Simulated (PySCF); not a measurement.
## Electronic structure of C₂H₉B₃FN (SMILES BN(BF)B(C)C) in real space

```xyz
16

B     1.7118    1.0452   -0.6000
N     0.9609   -0.0017   -0.0065
B     1.6176   -1.1057    0.6005
F     0.8958   -2.0490    1.1960
B    -0.5062    0.0355   -0.0344
C    -1.3081   -1.1789   -0.6446
C    -1.2603    1.2746    0.5869
H     1.1570    1.9385   -1.1126
H     2.8796    0.9831   -0.5939
H     2.7810   -1.2274    0.6469
H    -0.6734   -1.9774   -1.0205
H    -1.9510   -0.8495   -1.4602
H    -1.9726   -1.6112    0.1022
H    -0.7117    2.2062    0.4731
H    -1.3634    1.1121    1.6610
H    -2.2647    1.4146    0.1949
```

Geometry: GFN2-xTB.

The calculation used PBE0/pcSseg-1, SCF density, gas phase, non-relativistic in PySCF.

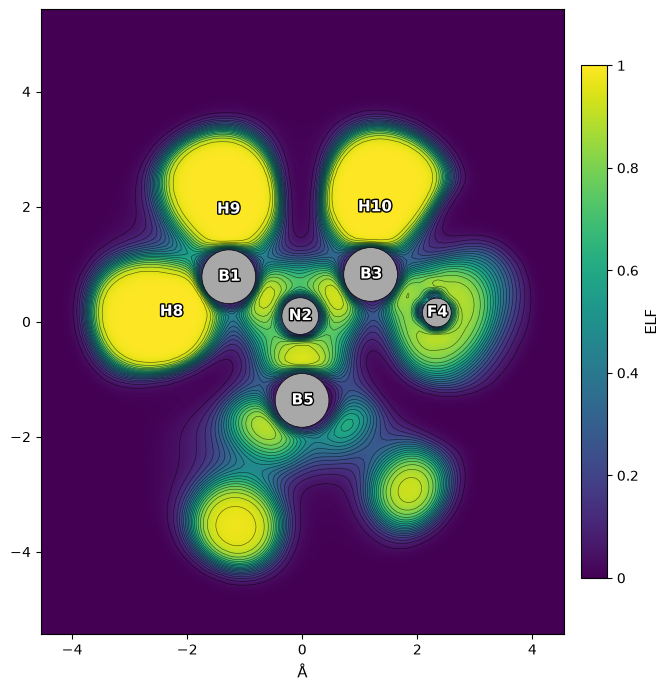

Figure 1. Electron localisation function on the plane of atoms N2, B3 and F4. Grey discs cover the atomic cores.

Question: Describe what can be read from this map.

Answer: The plane passes through B, N, F and H nuclei.
B–F (1.33 Å): the ELF peaks at about 0.85 between the atoms (a shared but strongly polarised pair).
B–N (1.42 Å): the ELF peaks at about 0.95 between the atoms: a short, strongly polar bond.
B–N (1.47 Å): the ELF peaks at about 0.95 between the atoms, as expected for a shared but strongly polarised pair.
B–H (1.17 Å): the ELF climbs to about 1 towards the hydrogen, as it does in any bond to H; an ordinary covalent bond to hydrogen.
The ELF also peaks beside F4, away from the bonds: lone-pair regions.

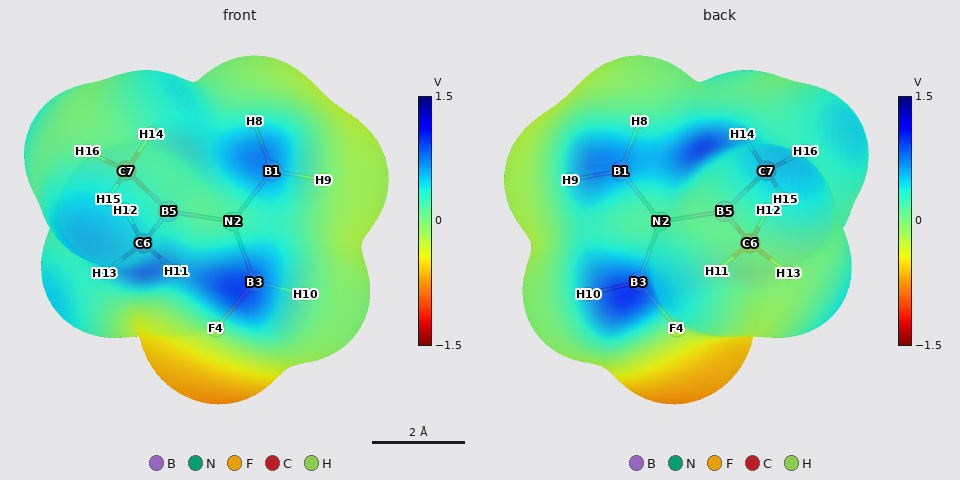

Figure 2. The molecular electrostatic potential painted on the density surface at 0.001 e/bohr³, seen from the front and from behind; the colour scale runs from red (negative) to blue (positive).

Question: Describe the electrostatic potential map.

Answer: The most negative region (about −0.8 V) lies over F4, the most positive (about +1.0 V) over B3 and B5.

Question: How polar is the molecule by this calculation?

Answer: Its dipole moment is 1.05 D.

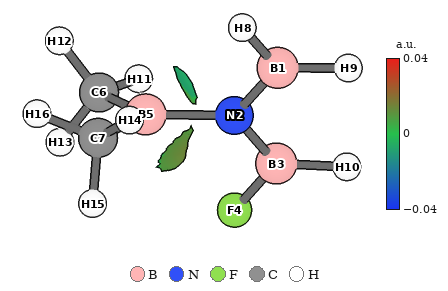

Figure 3. Non-covalent interaction (NCI) plot: the surface where the reduced density gradient is 0.5, for densities under 0.05 a.u., coloured by sign(λ₂)ρ; seen from one side.

Question: What holds or crowds the atoms apart from the covalent bonds?

Answer: Between F4 and B3 on one side and C6 and B5 on the other: a weak contact, attractive (blue-green) on one side and crowded (olive to red) on the other; between H14 and C7 on one side and B1 and H8 on the other: a weak contact, attractive (blue-green) on one side and crowded (olive to red) on the other.

Cost: the PBE0/pcSseg-1 NMR shielding run behind this (16 atoms in its input) took 68 s of wall time on one thread of Intel Xeon at 2.5 GHz, with a peak memory of 0.74 GiB. The host was shared with other jobs, which can slow a run.
